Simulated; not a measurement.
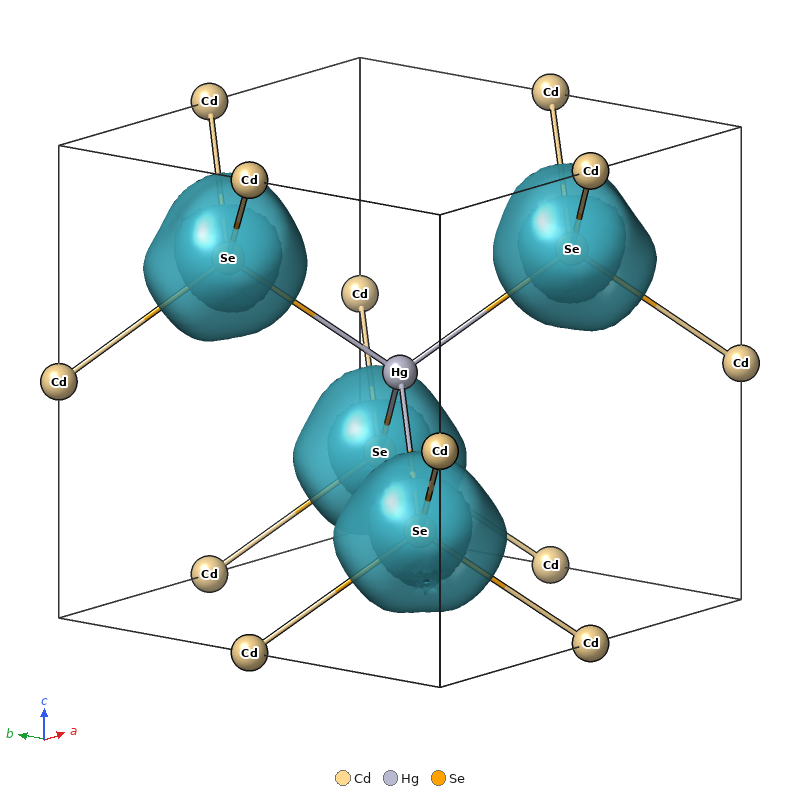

*Cd₃HgSe₄. Isosurface of the electron localisation function at 0.75 (cyan), seen at an oblique angle. Only the valence region is drawn (cores and ρ < 0.01 e/Å³ removed). Sticks mark near contacts.*

Space group P-43m; a structure generated by program, which may or may not match a known phase; computed pressure about −4 GPa in this cell.

The calculation used DFT LDA, scalar-relativistic, plane waves, PAW.

Core electrons are frozen (PAW), and the valence fields are smoothed inside the atomic spheres.

What do the ELF domains correspond to?

Answer. The surface consists of four regions wrapped around Se (the valence shell of each), counted in one cell of 8 atoms. Regions shared between cells count once.

Values along some short contacts:
Cd–Se (2.68 Å): the ELF is about 0.40 at the midpoint and 0.15 at its lowest between the atoms. Hg–Se (2.71 Å): the ELF is about 0.35 at the midpoint and 0.20 at its lowest between the atoms.

Time and hardware: the LDA single point behind this (8 atoms in its input) took 44 s of wall time on 4 threads of Intel Xeon 6975P-C (Granite Rapids), with a peak memory of 1.6 GiB. The host was shared, and the program was a development build.
